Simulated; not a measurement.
# Si: one candidate structure

Aim: relax Si from this start, O type (C2/m, No. 12), and see where it ends.

Program: an electronic-structure code. Level of theory: DFT PBE, scalar-relativistic, plane waves, PAW. These are calculated values, not measurements.

8 further runs of the same task are left out: 8 set aside as unsound or not needed.

### Step 1. The structure to begin with

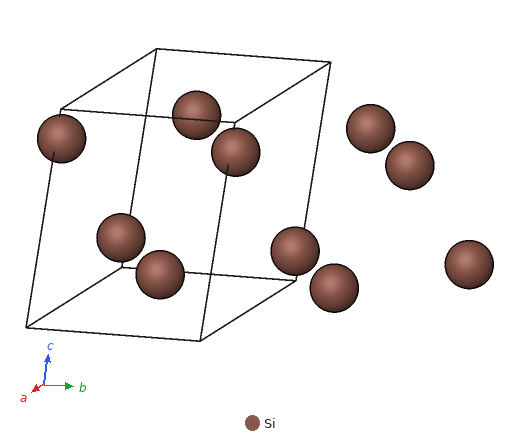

The starting structure, seen slightly off an axis (silicon brown). 1×2×1 cells are drawn. The cell drawn here is the conventional one.

Coordinates:

```
CELL_PARAMETERS angstrom
2.98546 -1.89471 0.00000
2.98546 1.89471 0.00000
-2.17153 0.00000 4.14195
ATOMIC_POSITIONS crystal
Si 0.06400 0.06400 0.15300
Si 0.93600 0.93600 0.84700
```

This is candidate A: O type (C2/m, No. 12).

### Step 2. Quick check of gap, pressure and forces (candidate A)

The input, input.yaml:

```yaml
crystal:
  lattice:
    - [2.9854606323, -1.8947148822, 0.0]
    - [2.9854606323, 1.8947148822, 0.0]
    - [-2.1715344394, 0.0, 4.1419495078]
  atoms:
    - { symbol: Si, position: [0.064, 0.064, 0.153] }
    - { symbol: Si, position: [0.936, 0.936, 0.847] }
basis:
  ecutwfc: 420
kpoints:
  mp_grid: { grid: [6, 6, 4] }
hamiltonian:
  xc: pbe
scf:
  occupations: { method: gaussian, width: 0.1 }
  lower_state_search: "off"
output:
  forces: true
  stress: true
  eigenvalues: true
```

Standard output, shortened:

```text
[...]
SCF converged after 7 iterations
Free energy (F): -1245.325764 eV
[...]
E sigma→0 (E₀):  -1245.323710 eV
Entropy (-TS):   -0.004109 eV (-2.055 meV/atom)
Fermi energy:    3.651353 eV
[...]
--- Forces (eV/Å), atoms counted from 1 ---
  atom   1  Si     6.34719101     0.00000000    79.99558849
  atom   2  Si    -6.34719101    -0.00000000   -79.99558849
[...]
--- Stress (GPa, compression-positive) ---
        8.183291       0.000000      27.578053
        0.000000       3.252559       0.000000
       27.578053       0.000000     341.986274
  P = ⅓ Tr σ = 117.8074 GPa (1178.074 kbar)
--- Band table (eV; the first three rows and the last of 47) ---
  k-point 0: bands = ["-6.7147", "2.1591", "2.4068", "3.5830", "3.9025", "9.8603", "10.7597", "11.5567"]
[...]
```

Wall time 0.69 s (1 thread of an x86-64 CPU, shared host); peak memory 0.38 GiB.

The probe gives pressure 117.8 GPa, largest force 80.25 eV/Å, gap on this mesh none (metal). Stress or forces are large, so a loose relaxation on a coarse mesh comes first.

### Step 3. Rough relaxation on the coarse mesh (candidate A)

input.yaml, as its differences from that of step 2:

```diff
@@ -21 +21,6 @@
   eigenvalues: true
+relax:
+  adjacent_minimum: "off"
+  f_tol: 0.04
+  max_steps: 70
+  cell: { stress_tol: 0.4 }
```

Standard output:

```text
Warning: RAYON_NUM_THREADS=1 ignored (pool sized by the plan → 1); use --threads N
Engine: dft, x86_64-unknown-linux-gnu
Pseudopotentials: kind: paw
Pseudopotential: Si, paw, valence charge 4, recommended cutoff 420 eV (normal), Si.paw
Functional definition: PBE
  parameter kappa = 0.804
  parameter beta = 0.06672455060314922
  exchange = pbe_x(kappa = kappa, mu = beta*pi^2/3)
  correlation = pbe_c(beta = beta)
Crystal: 2 atoms, lattice volume = 46.859 Å³
Basis set: ecut = 420 eV, 915 PW (Γ), exchange–correlation on 48×48×64 points (8 copies of the dense FFT grid, shifted against one another)
Bands: 8, of which v1, the nominal top of the filled ones, is band 4 counted from 1 (3 counted from 0)
Symmetry: 4 space group operations
Space group: C2/m (ITA 12), of the structure as read, at distance tolerance 3.6e-5 Å
k-points: 47 of 144
Non-local potential: Si, projectors of the file, l = 0: 2, l = 1: 2, l = 2: 2
PAW form: soft (Blöchl's): semilocal exchange-correlation on the pseudo side does not see the compensation charge
PAW one-centre angular grid: Si, 110 points (default); XC on 64 Gauss nodes
Initial density: superposition of atomic densities (neutral atoms: chi_scale 0, normalization atom), corrected by the library's trained network
Initial wavefunctions: pseudopotential atomic-orbital guess
Functional: x = pbe(κ = 0.804, μ = 0.2195149727645171), c = pbe(β = 0.06672455060314922)
SCF iter   1: F=—  HF=-1245.384549 eV  |F-HF|=—  |Δ(HF+E_count)|=         —  Δρ=1.62e-2  dr2=2.79e-1  ethr=1.77e-3  ⟨swp⟩=6.8  Hψ=3967  notcnv=0
preconditioner: auto → none  [metal: Δε(μ)=0.178 eV  Ē_g=8.742 eV  σ=0.100 eV  W_gap=0.50  n_scr=2 (ndim 8)  ℏωp=15.3 eV  f_vac=0.000  D(μ)=0.59/eV (n_scr^D=0)  sad-step TF]
SCF iter   2: F=—  HF=-1245.340376 eV  |F-HF|=—  |Δ(HF+E_count)|=   4.42e-2  Δρ=9.72e-3  dr2=1.04e-1  ethr=1.77e-3  ⟨swp⟩=1.1  Hψ=756  notcnv=0
SCF iter   3: F=—  HF=-1245.325441 eV  |F-HF|=—  |Δ(HF+E_count)|=   1.49e-2  Δρ=1.39e-3  dr2=1.50e-3  ethr=1.30e-3  ⟨swp⟩=3.0  Hψ=699  notcnv=0
SCF iter   4: F=—  HF=-1245.325820 eV  |F-HF|=—  |Δ(HF+E_count)|=   3.79e-4  Δρ=5.24e-4  dr2=1.53e-4  ethr=1.88e-5  ⟨swp⟩=2.4  Hψ=697  notcnv=0
SCF iter   5: F=—  HF=-1245.325811 eV  |F-HF|=—  |Δ(HF+E_count)|=   8.70e-6  Δρ=4.90e-5  dr2=1.10e-6  ethr=1.92e-6  ⟨swp⟩=2.4  Hψ=574  notcnv=0
SCF iter   6: F=—  HF=-1245.325764 eV  |F-HF|=—  |Δ(HF+E_count)|=   4.71e-5  Δρ=1.15e-5  dr2=4.53e-8  ethr=1.25e-9  ⟨swp⟩=8.1  Hψ=2430  notcnv=0
SCF iter   7: F=-1245.325764 eV  HF=-1245.325764 eV  |F-HF|=8.01e-10  |Δ(HF+E_count)|=   3.36e-8  Δρ=1.54e-6  dr2=1.65e-9  ethr=5.66e-10  ⟨swp⟩=3.0  Hψ=1463  notcnv=0
SCF 1 converged in 7 iterations: F = -1245.325764 eV  dr2 = 1.65e-9
relax step   1: F+E_penalty+E_count = -1245.32576430 eV  Δ(F+E_penalty+E_count) = +0.000e0 eV  max|allowed force component| = 8.000e1 eV/Å  Δτ_max = 0.0000 Å  P = +117.807 GPa  Ω = 46.859 Å³  (7 SCF iters, dr2 threshold 1.00e-7 eV, accepted)
Crystal: 2 atoms, lattice volume = 49.175 Å³
Basis set: ecut = 420 eV, 953 PW (Γ), exchange–correlation on 48×48×64 points (8 copies of the dense FFT grid, shifted against one another)
Initial density: handed on by an earlier stage of this run
Initial wavefunctions: those handed on with the density
SCF iter   1: F=—  HF=-1263.510413 eV  |F-HF|=—  |Δ(HF+E_count)|=         —  Δρ=4.98e-2  dr2=2.25e0  ethr=3.10e-3  ⟨swp⟩=6.6  Hψ=3508  notcnv=0
preconditioner: auto → none  [metal: Δε(μ)=0.013 eV  Ē_g=7.891 eV  σ=0.100 eV  W_gap=0.08  n_scr=6 (ndim 8)  ℏωp=15.0 eV  f_vac=0.000  D(μ)=1.89/eV (n_scr^D=14)]
SCF iter   2: F=—  HF=-1262.968439 eV  |F-HF|=—  |Δ(HF+E_count)|=   5.42e-1  Δρ=1.80e-2  dr2=2.39e-1  ethr=3.10e-3  ⟨swp⟩=3.3  Hψ=1241  notcnv=0  defer=5
SCF iter   3: F=—  HF=-1262.904174 eV  |F-HF|=—  |Δ(HF+E_count)|=   6.43e-2  Δρ=8.95e-3  dr2=1.89e-2  ethr=2.98e-3  ⟨swp⟩=2.5  Hψ=802  notcnv=0  defer=4
SCF iter   4: F=—  HF=-1262.906269 eV  |F-HF|=—  |Δ(HF+E_count)|=   2.09e-3  Δρ=9.92e-4  dr2=8.73e-4  ethr=2.37e-4  ⟨swp⟩=2.6  Hψ=657  notcnv=0  defer=4
SCF iter   5: F=—  HF=-1262.906047 eV  |F-HF|=—  |Δ(HF+E_count)|=   2.23e-4  Δρ=2.87e-4  dr2=6.22e-5  ethr=1.09e-5  ⟨swp⟩=1.5  Hψ=439  notcnv=0  defer=4
SCF iter   6: F=—  HF=-1262.906039 eV  |F-HF|=—  |Δ(HF+E_count)|=   8.22e-6  Δρ=5.54e-5  dr2=3.02e-6  ethr=7.77e-7  ⟨swp⟩=2.6  Hψ=536  notcnv=0  defer=4
SCF iter   7: F=-1262.906038 eV  HF=-1262.906038 eV  |F-HF|=1.98e-8  |Δ(HF+E_count)|=   8.55e-7  Δρ=5.89e-6  dr2=3.67e-8  ethr=2.50e-9  ⟨swp⟩=5.7  Hψ=2392  notcnv=0
SCF 2 converged in 7 iterations: F = -1262.906038 eV  dr2 = 3.67e-8
relax step   2: F+E_penalty+E_count = -1262.90603763 eV  Δ(F+E_penalty+E_count) = -1.758e1 eV  max|allowed force component| = 2.625e1 eV/Å  Δτ_max = 0.1977 Å  P = +37.890 GPa  Ω = 49.175 Å³  energy of the carried Pulay correction = -3.839e-4 eV  (7 SCF iters, dr2 threshold 2.00e-7 eV, accepted)
Crystal: 2 atoms, lattice volume = 50.464 Å³
Basis set: ecut = 420 eV, 987 PW (Γ), exchange–correlation on 48×48×64 points (8 copies of the dense FFT grid, shifted against one another)
SCF iter   1: F=—  HF=-1267.303688 eV  |F-HF|=—  |Δ(HF+E_count)|=         —  Δρ=2.32e-2  dr2=5.43e-1  ethr=3.10e-3  ⟨swp⟩=6.3  Hψ=3297  notcnv=0
preconditioner: auto → none  [metal: Δε(μ)=0.069 eV  Ē_g=7.750 eV  σ=0.100 eV  W_gap=0.37  n_scr=6 (ndim 8)  ℏωp=14.8 eV  f_vac=0.000  D(μ)=0.49/eV (n_scr^D=0)]
SCF iter   2: F=—  HF=-1267.133704 eV  |F-HF|=—  |Δ(HF+E_count)|=   1.70e-1  Δρ=6.44e-3  dr2=2.78e-2  ethr=3.10e-3  ⟨swp⟩=3.4  Hψ=1105  notcnv=0  defer=6
SCF iter   3: F=—  HF=-1267.126705 eV  |F-HF|=—  |Δ(HF+E_count)|=   7.00e-3  Δρ=3.43e-3  dr2=3.09e-3  ethr=3.48e-4  ⟨swp⟩=2.1  Hψ=511  notcnv=0  defer=6
SCF iter   4: F=—  HF=-1267.126444 eV  |F-HF|=—  |Δ(HF+E_count)|=   2.61e-4  Δρ=3.17e-4  dr2=3.82e-5  ethr=3.87e-5  ⟨swp⟩=2.0  Hψ=471  notcnv=0  defer=6
SCF iter   5: F=—  HF=-1267.126449 eV  |F-HF|=—  |Δ(HF+E_count)|=   4.71e-6  Δρ=5.56e-5  dr2=1.31e-6  ethr=4.78e-7  ⟨swp⟩=2.1  Hψ=556  notcnv=0  defer=6
SCF iter   6: F=-1267.126449 eV  HF=-1267.126449 eV  |F-HF|=4.46e-8  |Δ(HF+E_count)|=   2.34e-7  Δρ=9.73e-6  dr2=7.35e-8  ethr=2.50e-9  ⟨swp⟩=7.6  Hψ=2379  notcnv=0
SCF 3 converged in 6 iterations: F = -1267.126449 eV  dr2 = 7.35e-8
relax step   3: F+E_penalty+E_count = -1267.12644914 eV  Δ(F+E_penalty+E_count) = -4.220e0 eV  max|allowed force component| = 1.020e1 eV/Å  Δτ_max = 0.1946 Å  P = +10.641 GPa  Ω = 50.464 Å³  energy of the carried Pulay correction = -5.896e-4 eV  (6 SCF iters, dr2 threshold 2.00e-7 eV, accepted)
[... from here on, the SCF cycles and remarks between the steps are left out ...]
relax step   4: F+E_penalty+E_count = -1268.90375662 eV  Δ(F+E_penalty+E_count) = -1.777e0 eV  max|allowed force component| = 2.535e0 eV/Å  Δτ_max = 0.1967 Å  P = -5.458 GPa  Ω = 51.203 Å³  energy of the carried Pulay correction = -7.052e-4 eV  (6 SCF iters, dr2 threshold 2.00e-7 eV, accepted)
relax step   5: F+E_penalty+E_count = -1269.57732148 eV  Δ(F+E_penalty+E_count) = -6.736e-1 eV  max|allowed force component| = 2.404e-1 eV/Å  Δτ_max = 0.2000 Å  P = -11.977 GPa  Ω = 48.202 Å³  energy of the carried Pulay correction = -2.249e-4 eV  (6 SCF iters, dr2 threshold 2.00e-7 eV, accepted)
relax step   6: F+E_penalty+E_count = -1270.05583432 eV  Δ(F+E_penalty+E_count) = -4.785e-1 eV  max|allowed force component| = 1.112e-1 eV/Å  Δτ_max = 0.1369 Å  P = -13.071 GPa  Ω = 42.857 Å³  energy of the carried Pulay correction = +7.100e-4 eV  (6 SCF iters, dr2 threshold 2.00e-7 eV, accepted)
relax step   7: F+E_penalty+E_count = -1270.44801974 eV  Δ(F+E_penalty+E_count) = -3.922e-1 eV  max|allowed force component| = 4.174e-2 eV/Å  Δτ_max = 0.1060 Å  P = -11.799 GPa  Ω = 38.698 Å³  energy of the carried Pulay correction = +1.518e-3 eV  (5 SCF iters, dr2 threshold 2.00e-7 eV, accepted)
relax step   8: F+E_penalty+E_count = -1270.74032728 eV  Δ(F+E_penalty+E_count) = -2.923e-1 eV  max|allowed force component| = 4.035e-2 eV/Å  Δτ_max = 0.0771 Å  P = -7.960 GPa  Ω = 35.044 Å³  energy of the carried Pulay correction = +2.297e-3 eV  (5 SCF iters, dr2 threshold 2.00e-7 eV, accepted)
relax step   9: F+E_penalty+E_count = -1270.85458844 eV  Δ(F+E_penalty+E_count) = -1.143e-1 eV  max|allowed force component| = 5.182e-2 eV/Å  Δτ_max = 0.0318 Å  P = -2.178 GPa  Ω = 33.034 Å³  energy of the carried Pulay correction = +2.755e-3 eV  (5 SCF iters, dr2 threshold 2.00e-7 eV, accepted)
relax step  10: F+E_penalty+E_count = -1270.88089415 eV  Δ(F+E_penalty+E_count) = -2.631e-2 eV  max|allowed force component| = 9.480e-3 eV/Å  Δτ_max = 0.0387 Å  P = +0.039 GPa  Ω = 32.448 Å³  energy of the carried Pulay correction = +2.893e-3 eV  (5 SCF iters, dr2 threshold 2.00e-7 eV, accepted)
relax step  11: F+E_penalty+E_count = -1270.87408155 eV  Δ(F+E_penalty+E_count) = +6.813e-3 eV  max|allowed force component| = 5.242e-1 eV/Å  Δτ_max = 0.0633 Å  P = +3.670 GPa  Ω = 31.675 Å³  energy of the carried Pulay correction = +3.079e-3 eV  (5 SCF iters, dr2 threshold 2.00e-7 eV, rejected (line search))
relax step  12: F+E_penalty+E_count = -1270.91287302 eV  Δ(F+E_penalty+E_count) = -3.198e-2 eV  max|allowed force component| = 7.451e-2 eV/Å  Δτ_max = 0.0047 Å  P = +1.673 GPa  Ω = 32.092 Å³  energy of the carried Pulay correction = +2.978e-3 eV  (7 SCF iters, accepted)
relax step  13: F+E_penalty+E_count = -1270.93768987 eV  Δ(F+E_penalty+E_count) = -2.482e-2 eV  max|allowed force component| = 2.411e-2 eV/Å  Δτ_max = 0.0110 Å  P = +0.798 GPa  Ω = 32.292 Å³  energy of the carried Pulay correction = +2.931e-3 eV  (4 SCF iters, dr2 threshold 2.00e-7 eV, accepted)
relax step  14: F+E_penalty+E_count = -1270.97794599 eV  Δ(F+E_penalty+E_count) = -4.026e-2 eV  max|allowed force component| = 4.669e-3 eV/Å  Δτ_max = 0.0048 Å  P = -0.728 GPa  Ω = 32.348 Å³  energy of the carried Pulay correction = +2.917e-3 eV  (5 SCF iters, dr2 threshold 2.00e-7 eV, accepted)
relax step  15: F+E_penalty+E_count = -1270.98725877 eV  Δ(F+E_penalty+E_count) = -9.313e-3 eV  max|allowed force component| = 3.884e-2 eV/Å  Δτ_max = 0.0049 Å  P = -0.432 GPa  Ω = 31.784 Å³  energy of the carried Pulay correction = +3.052e-3 eV  (5 SCF iters, dr2 threshold 2.00e-7 eV, accepted)
relax step  16: F+E_penalty+E_count = -1270.96481896 eV  Δ(F+E_penalty+E_count) = +2.244e-2 eV  max|allowed force component| = 2.876e-2 eV/Å  Δτ_max = 0.0022 Å  P = +0.985 GPa  Ω = 31.063 Å³  energy of the carried Pulay correction = +3.228e-3 eV  (5 SCF iters, dr2 threshold 2.00e-7 eV, rejected (line search))
relax step  17: F+E_penalty+E_count = -1270.99996985 eV  Δ(F+E_penalty+E_count) = -1.271e-2 eV  max|allowed force component| = 2.081e-2 eV/Å  Δτ_max = 0.0023 Å  P = +1.019 GPa  Ω = 31.193 Å³  energy of the carried Pulay correction = +3.196e-3 eV  (6 SCF iters, accepted)
relax step  18: F+E_penalty+E_count = -1271.00363929 eV  Δ(F+E_penalty+E_count) = -3.669e-3 eV  max|allowed force component| = 2.181e-2 eV/Å  Δτ_max = 0.0048 Å  P = +0.210 GPa  Ω = 31.475 Å³  energy of the carried Pulay correction = +3.127e-3 eV  (4 SCF iters, dr2 threshold 2.00e-7 eV, accepted)
relax step  19: F+E_penalty+E_count = -1271.00418388 eV  Δ(F+E_penalty+E_count) = -5.446e-4 eV  max|allowed force component| = 8.486e-3 eV/Å  Δτ_max = 0.0015 Å  P = -0.698 GPa  Ω = 31.696 Å³  energy of the carried Pulay correction = +3.074e-3 eV  (4 SCF iters, dr2 threshold 2.00e-7 eV, accepted)
relax step  20: F+E_penalty+E_count = -1271.00526127 eV  Δ(F+E_penalty+E_count) = -1.077e-3 eV  max|allowed force component| = 4.546e-3 eV/Å  Δτ_max = 0.0005 Å  P = -0.075 GPa  Ω = 31.536 Å³  energy of the carried Pulay correction = +3.112e-3 eV  (3 SCF iters, dr2 threshold 2.00e-7 eV, accepted)
Basis set: ecut = 420 eV, 603 PW (Γ), exchange–correlation on 48×48×54 points (8 copies of the dense FFT grid, shifted against one another)
Initial wavefunctions: pseudopotential atomic-orbital guess (no wavefunctions were taken with the density)
iter 1 solved again at ethr=1.35e-8 eV; its pass at ethr=3.10e-3 eV (dr2=1.08e-6 eV) is discarded
SCF iter   1: F=—  HF=-1271.005245 eV  |F-HF|=—  |Δ(HF+E_count)|=         —  Δρ=6.92e-5  dr2=2.45e-7  ethr=1.35e-8  ⟨swp⟩=3.0  Hψ=4205  notcnv=0
preconditioner: auto → none  [insulator: Δε(μ)=0.166 eV  Ē_g=9.949 eV  σ=0.100 eV  W_gap=0.69  n_scr=4 (ndim 8)  ℏωp=18.7 eV  f_vac=0.000  D(μ)=0.18/eV (n_scr^D=0)  ε∞_Penn≈4.5]
SCF iter   2: F=—  HF=-1271.005248 eV  |F-HF|=—  |Δ(HF+E_count)|=   3.26e-6  Δρ=3.52e-5  dr2=6.11e-8  ethr=3.06e-9  ⟨swp⟩=2.0  Hψ=553  notcnv=0
SCF iter   3: F=-1271.005248 eV  HF=-1271.005248 eV  |F-HF|=2.05e-12  |Δ(HF+E_count)|=   4.38e-7  Δρ=1.09e-6  dr2=3.37e-10  ethr=1.60e-11  ⟨swp⟩=3.2  Hψ=1528  notcnv=0
SCF 21 converged in 3 iterations: F = -1271.005248 eV  dr2 = 3.37e-10
relax step  21: F+E_penalty+E_count = -1271.00524823 eV  Δ(F+E_penalty+E_count) = +1.304e-5 eV  max|allowed force component| = 4.514e-3 eV/Å  Δτ_max = 0.0000 Å  P = -0.099 GPa  Ω = 31.536 Å³  stress off target by 1.86e-1 GPa  SCF on the basis re-selected at this cell (its energy is not comparable with the rows above)  (3 SCF iters)
basis re-selected at this cell: Δ(F+E_penalty+E_count) = +1.304e-5 eV, ΔP = -0.023 GPa vs the last step (what re-selecting the basis moved, of the pressure what is left beyond the Pulay correction that the steps carried, after the strain that the cell walked since its last selection, with what the two solves' SCF thresholds leave and, on support functions, any second-order correction that the steps lacked; it is no measure of the basis error at this ecutwfc). The dense FFT grid was sized anew with the basis: this SCF ran on 24×24×27 points, the steps before it on 24×24×32, so part of this shift can come from that change (see relax.cell in the input reference). This SCF's stress stands 1.86e-1 GPa from its target on what of the cell is left free (relax.cell.stress_tol is 4.00e-1 GPa) and its largest allowed force component is 4.51e-3 eV/Å (relax.f_tol is 4.00e-2 eV/Å): within both
SCF converged after 3 iterations
Free energy (F): -1271.005248 eV
Harris-Foulkes:  -1271.005248 eV  (|F-HF|=2.05e-12)
Internal energy: -1271.004346 eV  (E = F + TS)
E sigma→0 (E₀):  -1271.004797 eV
Entropy (-TS):   -0.000902 eV (-0.451 meV/atom)
Fermi energy:    9.005744 eV
--- Per-component energies (eV) ---
  E_band       = 30.702419
  E_kinetic    = 80.909319
  E_local      = -8.565362  (includes V_loc(G=0)·N_el)
  E_nonlocal   = 51.187396
  E_hartree    = 3.008235
  E_xc         = -111.262939
  E_vxc        = -94.675325  (∫ρ·V_xc dr)
  E_paw        = -1024.712128  (= ΣΔE_a)
  E_vpaw       = -4.170091  (= ΣTr[D̂ρ^β])
  E_aug_tail   = 0.000014  (compensation charges beyond the density's cutoff)
  E_ewald      = -261.568882
  E_smearing   = -0.000902  (= −TS)
  E_closure    = -0.000000  (closes the sum)
  Σ components = -1271.005248   (vs F -1271.005248, Δ=0.00e0)
--- Forces (eV/Å), atoms counted from 1 ---
  atom   1  Si     0.00451409    -0.00000000    -0.00297726
  atom   2  Si    -0.00451409     0.00000000     0.00297726
  max |Σ_I F_I| component: 0.00e0 eV/Å
--- Stress (GPa, compression-positive) ---
       -0.139937      -0.000000      -0.032850
       -0.000000      -0.186308       0.000000
       -0.032850       0.000000       0.030713
  P = ⅓ Tr σ = -0.0985 GPa (-0.985 kbar)
--- Band table (eV; the first three rows and the last of 47) ---
  k-point 0: bands = ["-4.2749", "7.7044", "9.0510", "10.4655", "12.3283", "12.6557", "16.6243", "16.8841"]
  k-point 1: bands = ["-3.3748", "3.5814", "8.7399", "12.2257", "12.6218", "12.6821", "14.0570", "15.7006"]
  k-point 2: bands = ["-0.7124", "-0.7035", "9.9240", "9.9257", "12.4063", "12.4223", "15.0240", "15.0275"]
  k-point 46: bands = ["-0.6973", "-0.6865", "9.8836", "9.8865", "12.3939", "12.4081", "14.9905", "14.9923"]
--- Relaxed structure (20 steps of the walk, 18 accepted, 1 SCFs on fresh bases) ---
  F+E_penalty+E_count = -1271.00524823 eV   max|allowed force component| = 4.514e-3 eV/Å   (the final SCF, on the basis selected at the relaxed cell)
  cell:  # Å, volume = 31.5356 Å³
    - [3.218976371596037, -1.5550455713019522, -0.07272484688235696]
    - [3.218976371596037, 1.5550455713019522, -0.0727248468823571]
    - [-2.442283316483595, -2.0809647127837132e-16, 3.205176023153819]
  atoms:
    - { symbol: Si, position: [0.24997188804440346, 0.24997188804440348, 0.250219871774137] }
    - { symbol: Si, position: [0.7500281119555964, 0.7500281119555965, 0.7497801282258632] }
```

Wall time 13 s (1 thread of an x86-64 CPU, shared host); peak memory 0.42 GiB.

Step by step:

| step | E - E(step 1) (eV/cell) | largest force component (eV/Å) | pressure (GPa) | volume (Å³) |
| --- | --- | --- | --- | --- |
| 1 | 0.0000 | 79.9956 | 117.81 | 46.86 |
| 2 | -17.5803 | 26.2508 | 37.89 | 49.18 |
| 3 | -21.8007 | 10.2021 | 10.64 | 50.46 |
| 4 | -23.5780 | 2.5352 | -5.46 | 51.20 |
| 5 | -24.2516 | 0.2404 | -11.98 | 48.20 |
| 6 | -24.7301 | 0.1112 | -13.07 | 42.86 |
| 7 | -25.1223 | 0.0417 | -11.80 | 38.70 |
| 8 | -25.4146 | 0.0404 | -7.96 | 35.04 |
| 9 | -25.5288 | 0.0518 | -2.18 | 33.03 |
| 10 | -25.5551 | 0.0095 | 0.04 | 32.45 |
| 11 | -25.5483 | 0.5242 | 3.67 | 31.68 |
| 12 | -25.5871 | 0.0745 | 1.67 | 32.09 |
| 13 | -25.6119 | 0.0241 | 0.80 | 32.29 |
| 14 | -25.6522 | 0.0047 | -0.73 | 32.35 |
| 15 | -25.6615 | 0.0388 | -0.43 | 31.78 |
| 16 | -25.6391 | 0.0288 | 0.98 | 31.06 |
| 17 | -25.6742 | 0.0208 | 1.02 | 31.19 |
| 18 | -25.6779 | 0.0218 | 0.21 | 31.48 |
| 19 | -25.6784 | 0.0085 | -0.70 | 31.70 |
| 20 | -25.6795 | 0.0045 | -0.08 | 31.54 |
| 21 | -25.6795 | 0.0045 | -0.10 | 31.54 |

Step 1 is the start. Step 21 repeats the geometry before it on a plane-wave basis chosen anew for that cell, so its energy need not be comparable with the rows above. The walk judges its steps with a correction for the finite basis (Pulay term) that this column leaves out, so accepted steps can climb here and lower ones be refused.

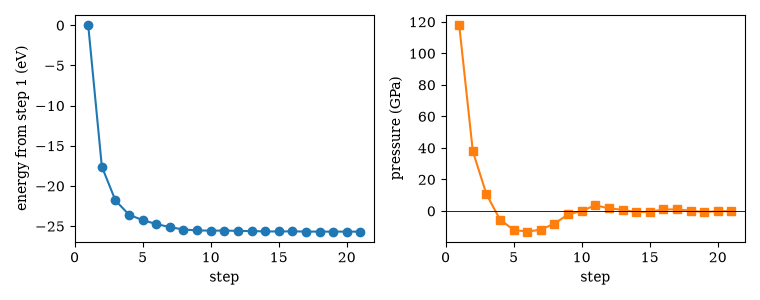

Energy and pressure along the relaxation.

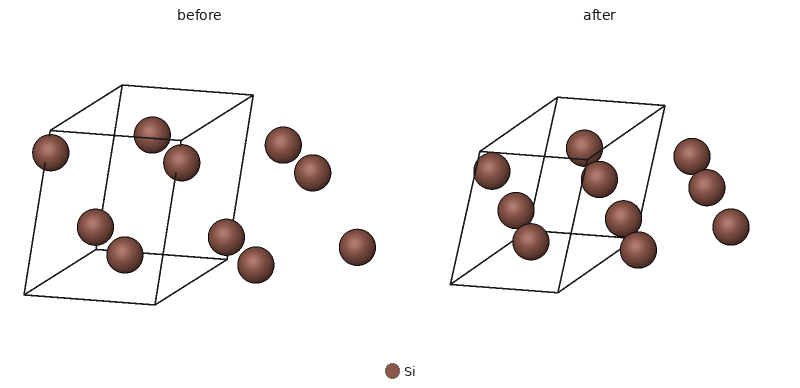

The structure before (left) and after (right) the relaxation, drawn at the same scale.

Lengths and angles in the start's conventional setting:

|  | before | after | change |
| --- | --- | --- | --- |
| a (Å) | 5.971 | 6.440 | +7.8 % |
| b (Å) | 3.789 | 3.110 | -17.9 % |
| c (Å) | 4.677 | 4.030 | -13.8 % |
| β (°) | 117.67 | 128.60 | +9.3 % |
| volume (Å³/atom) | 23.43 | 15.77 | -32.7 % |
| shortest distance (Å) | 1.271 | 2.516 | +97.9 % |
| space group (0.01 Å) | C2/m | Cmmm | changed |

The run keeps the 4 symmetry operations of the start, so it could not have lowered the symmetry.

(Continued in part 2 of 3.)
